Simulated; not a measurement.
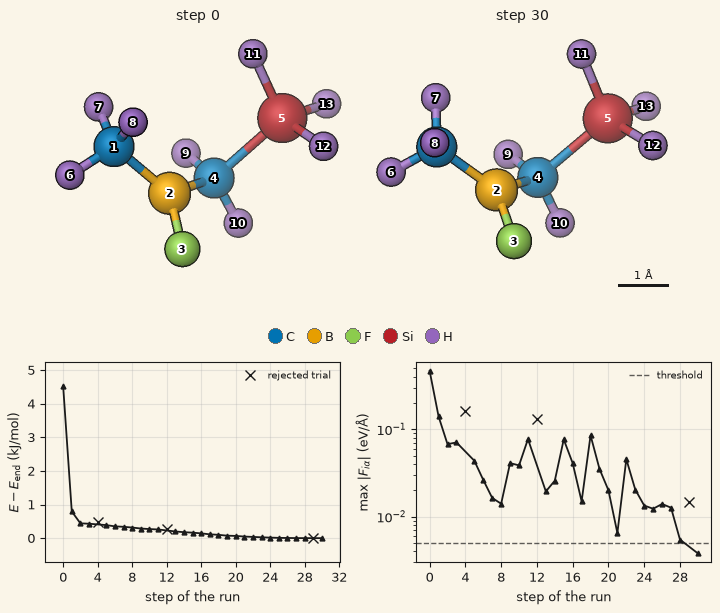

First and last geometry of a relaxation of C2H8BFSi, with the history of the run. A ball-and-stick model, seen at a tilt.

The start comes from PBE-D4/def2-SVP.

Level of theory: RKS PBE0-D4/def2-TZVP.

Input file:
```yaml
crystal:
  periodic: [false, false, false]
  atoms:
    - {symbol: C, position_ang: [0.980115, -0.807036, 1.468354]}
    - {symbol: B, position_ang: [0.577349, -0.919758, -0.048225]}
    - {symbol: F, position_ang: [1.512637, -1.394626, -0.900223]}
    - {symbol: C, position_ang: [-0.782718, -0.442409, -0.660627]}
    - {symbol: Si, position_ang: [-0.756991, 1.446313, -0.892239]}
    - {symbol: H, position_ang: [1.521815, -1.712727, 1.813360]}
    - {symbol: H, position_ang: [0.132736, -0.603731, 2.151661]}
    - {symbol: H, position_ang: [1.701832, 0.035411, 1.577092]}
    - {symbol: H, position_ang: [-1.636618, -0.648607, 0.018424]}
    - {symbol: H, position_ang: [-0.981380, -0.894078, -1.654856]}
    - {symbol: H, position_ang: [-0.584554, 2.131025, 0.437644]}
    - {symbol: H, position_ang: [0.381935, 1.852351, -1.788121]}
    - {symbol: H, position_ang: [-2.045759, 1.923172, -1.507246]}
basis:
  gaussian: {orbitals: def2-TZVP}
hamiltonian: {xc: pbe0, dispersion: d4}
relax: {f_tol: 0.005, max_steps: 150}
```

Command:
```bash
dft run in.yaml --threads 4 --pin off --events-out ev --progress --plain --max-ram 10444MiB
```

**What do the curves and the structures tell?**

It converged. H8 moves most after the best rigid fit: 0.64 Å. By element the largest moves are H 0.64 Å, F 0.29 Å, B 0.15 Å, Si 0.09 Å, C 0.07 Å. Among the contacts that change: C4–Si5 1.903 → 1.883 Å, Si5–H12 1.505 → 1.486 Å, Si5–H11 1.506 → 1.488 Å, C1–H7 1.107 → 1.091 Å. Among the angles between lasting bonds that change: B2–C1–H8 108.3° → 112.1°, B2–C1–H6 111.5° → 108.2°, H6–C1–H7 109.4° → 107.0°. Among other motions, groups turn about C1–B2 by about 35°. After 27 accepted moves (30 points after the start) the energy has fallen by 4.52 kJ/mol. Largest force component: 0.47 eV/Å at the start, 0.0038 eV/Å at the end. The line search rejected the trial steps at points 4, 12, 29 of the run, counted from 0. Cost: 54 s on 4 threads of Intel Xeon 6975P-C (shared host).

| step | E − E(0), kJ/mol | largest force component, eV/Å | note |
| --- | --- | --- | --- |
| 0 | 0.00 | 0.4691 |  |
| 1 | -3.73 | 0.1409 |  |
| 2 | -4.08 | 0.0677 |  |
| 3 | -4.10 | 0.0710 |  |
| 4 | -4.06 | 0.1630 | rejected |
| 5 | -4.14 | 0.0437 |  |
| 6 | -4.17 | 0.0263 |  |
| 7 | -4.19 | 0.0164 |  |
| 8 | -4.21 | 0.0141 |  |
| 9 | -4.24 | 0.0411 |  |
| 10 | -4.25 | 0.0387 |  |
| 11 | -4.27 | 0.0774 |  |
| 12 | -4.25 | 0.1300 | rejected |
| 13 | -4.33 | 0.0194 |  |
| 14 | -4.35 | 0.0259 |  |
| 15 | -4.36 | 0.0767 |  |
| 16 | -4.38 | 0.0410 |  |
| 17 | -4.41 | 0.0150 |  |
| 18 | -4.43 | 0.0854 |  |
| 19 | -4.45 | 0.0352 |  |
| 21 | -4.48 | 0.0065 |  |
| 22 | -4.49 | 0.0456 |  |
| 23 | -4.50 | 0.0204 |  |
| 24 | -4.51 | 0.0134 |  |
| 25 | -4.52 | 0.0123 |  |
| 26 | -4.52 | 0.0140 |  |
| 27 | -4.52 | 0.0127 |  |
| 28 | -4.52 | 0.0055 |  |
| 29 | -4.52 | 0.0148 | rejected |
| 30 | -4.52 | 0.0038 |  |
